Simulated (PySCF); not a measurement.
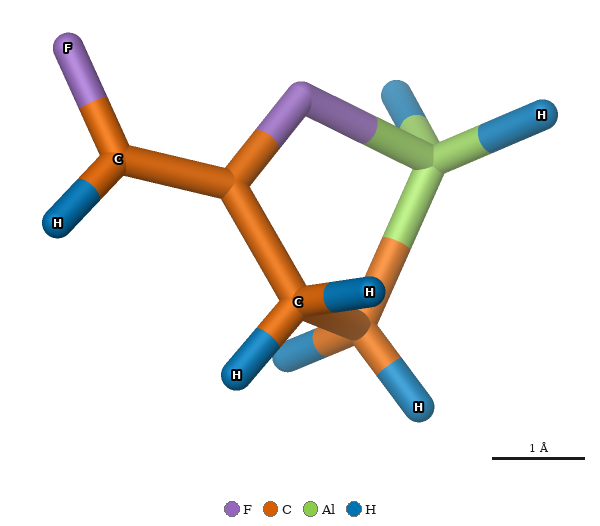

**Figure 1.** The structure as given in the input (stick view, seen at a tilt). Sticks mark near contacts. Bond lengths as drawn: Al–C 2.04 Å, Al–F 1.98 Å, Al–H 1.55 Å, C–C 1.32 to 1.55 Å, C–F 1.34 to 1.38 Å and C–H 1.08 to 1.10 Å.

# C₄H₇AlF₂: NMR shielding calculation

C₄H₇AlF₂, computed with GIAO CAM-B3LYP/pcSseg-1 NMR shielding, non-relativistic, IEF-PCM dimethylsulfoxide (PySCF 2.14.0).

The geometry comes from this level: GFN2-xTB. Figures and captions count atoms from 1; the log counts them from 0 in places.

### The input
```
{"job": {"xc": "CAM-B3LYP", "basis": "pcSseg-1", "solvent": "dimethylsulfoxide", "kind": "nmr", "pop": true}, "charge": 0, "multiplicity": 1}
F      2.623273    -1.856048    -0.037679
C      2.174536    -0.608097     0.134604
C      0.927287    -0.330585     0.469579
F      0.020678    -1.363986     0.628941
C      0.270743     0.983930     0.670688
C     -1.071171     0.973576    -0.100554
Al    -1.867090    -0.844494     0.367523
H      2.934171     0.142179    -0.020331
H      0.946624     1.787014     0.368177
H      0.059229     1.094139     1.739965
H     -1.611172     1.891099     0.163056
H     -0.845329     1.080011    -1.173466
H     -2.341731    -1.074248     1.829375
H     -2.220724    -1.874960    -0.734229
```

The first line tells a small driver script what to run in PySCF; the rest is the geometry in Å.

Run on 1 CPU thread, shared host.

Run as:
```bash
OMP_NUM_THREADS=1 python <driver script> task.json out
```

### Log
```
coarse grid: 12480 points
cycle   1  E = -598.4120831529  dE =  9.034e-01  |g| = 6.055e-01  |ddm| = 3.260e+00
cycle   2  E = -598.4093478525  dE =  2.735e-03  |g| = 6.819e-01  |ddm| = 7.879e-01
cycle   3  E = -598.4825403922  dE = -7.319e-02  |g| = 7.245e-02  |ddm| = 4.345e-01
cycle   4  E = -598.4832614302  dE = -7.210e-04  |g| = 2.840e-02  |ddm| = 6.266e-02
cycle   5  E = -598.4834311978  dE = -1.698e-04  |g| = 7.238e-03  |ddm| = 2.832e-02
cycle   6  E = -598.4834445950  dE = -1.340e-05  |g| = 1.310e-03  |ddm| = 8.237e-03
cycle   7  E = -598.4834450305  dE = -4.354e-07  |g| = 5.363e-04  |ddm| = 1.862e-03
final grid: 117536 points
cycle   8  E = -598.5428351274  dE = -2.810e-05  |g| = 5.381e-03  |ddm| = 1.394e-02
cycle   9  E = -598.5428333474  dE =  1.780e-06  |g| = 6.642e-03  |ddm| = 7.014e-03
cycle  10  E = -598.5428399632  dE = -6.616e-06  |g| = 3.624e-04  |ddm| = 3.568e-03
cycle  11  E = -598.5428399839  dE = -2.075e-08  |g| = 1.737e-04  |ddm| = 3.784e-04
cycle  12  E = -598.5428399908  dE = -6.853e-09  |g| = 2.800e-05  |ddm| = 1.472e-04
cycle  13  E = -598.5428399910  dE = -2.171e-10  |g| = 8.683e-06  |ddm| = 3.395e-05
```

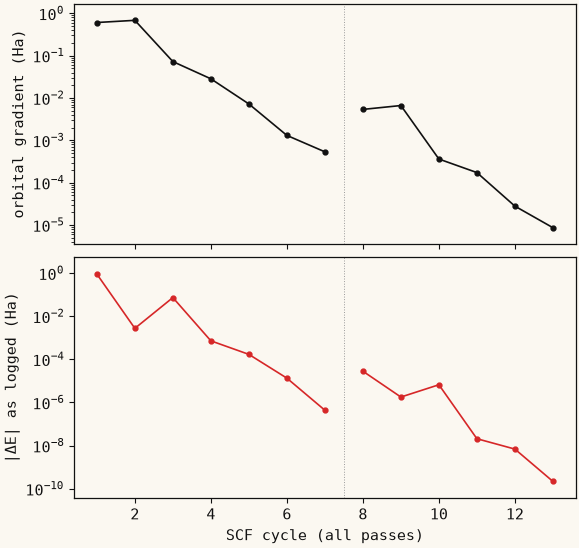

**Figure 2.** Convergence of the self-consistent field: orbital gradient and size of the energy change against the SCF cycle. The dotted line marks the change from a coarse to the final integration grid. The first 7 cycles use a coarse grid, the final grid takes over at cycle 8, and the field converges after 13 cycles in all.

```
converged SCF energy = -598.5428399910

GIAO shielding tensors (ppm)
atom      isotropic    diamagn.    paramagn.     s11        s22        s33       span
  0 F      348.410     469.911    -121.501    274.864    307.105    463.261    188.397
  1 C       37.838     248.542    -210.704    -37.628     67.418     83.724    121.352
  2 C       14.420     256.578    -242.158    -50.430     44.058     49.633    100.063
  3 F      347.818     477.431    -129.613    309.879    319.425    414.149    104.269
  4 C      158.353     247.532     -89.179    145.248    161.012    168.798     23.550
  5 C      176.481     249.017     -72.536    164.539    171.779    193.124     28.586
  6 Al     375.580     793.433    -417.853    367.672    374.667    384.401     16.729
  7 H       24.545      29.247      -4.702     21.423     24.369     27.842      6.419
  8 H       28.997      30.167      -1.170     24.423     27.442     35.126     10.702
  9 H       29.015      28.997       0.019     24.717     26.984     35.345     10.628
 10 H       30.936      29.400       1.535     26.347     28.083     38.377     12.030
 11 H       31.067      30.935       0.132     27.021     28.592     37.588     10.567
 12 H       27.762      29.718      -1.955     24.775     25.747     32.765      7.990
 13 H       27.714      29.796      -2.082     24.511     25.861     32.770      8.258
```

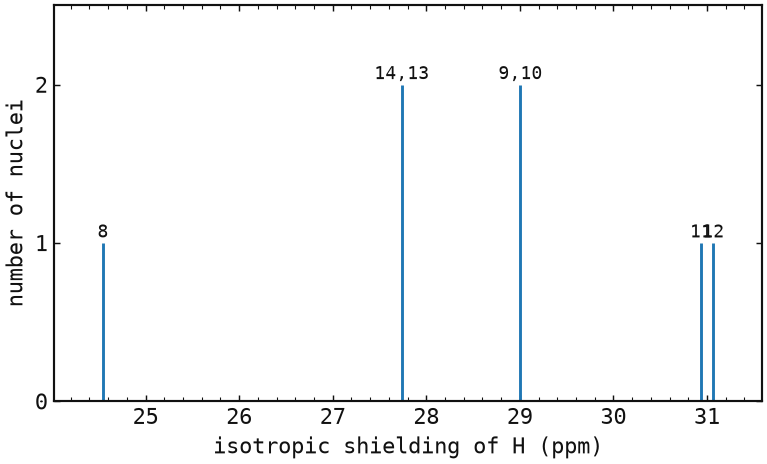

**Figure 3.** Isotropic shieldings of the hydrogen nuclei in this fixed geometry, labelled by atom number; shielding grows to the right, so chemical shift grows to the left. The least shielded is H8 (24.5 ppm), the most shielded H12 (31.1 ppm).

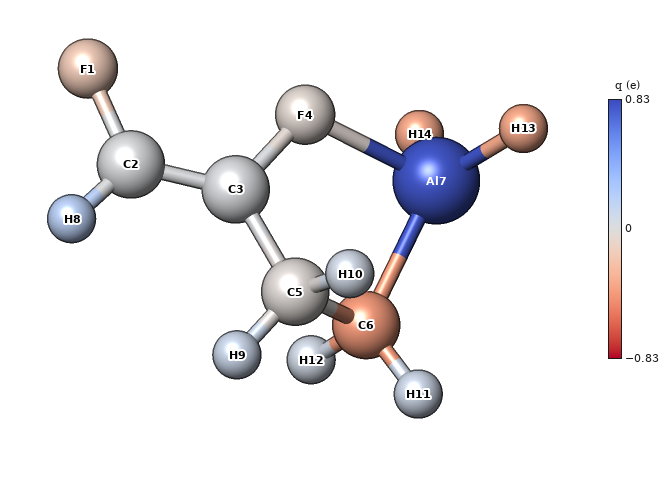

**Figure 4.** ESP-fitted charges, as the colour of each atom (ball-and-stick view, seen at a tilt; atoms are numbered from 1 in the order of the input). By element: F −0.15 to −0.04, C −0.40 to +0.01, Al +0.79 and H −0.34 to +0.19 e.

### Results in brief

- outcome: converged
- total energy: −598.542840 hartree
- HOMO: −8.85 eV
- LUMO: 0.90 eV
- dipole moment: 4.66 D
- isotropic shielding, F: 347.8 to 348.4 ppm
- isotropic shielding, C: 14.4 to 176.5 ppm
- isotropic shielding, Al: 375.6 ppm
- isotropic shielding, H: 24.5 to 31.1 ppm
- wall time: 27 s
- peak memory: 0.89 GiB

Hardware: one thread of Intel Xeon Platinum 8488C. The machine was shared with other jobs.
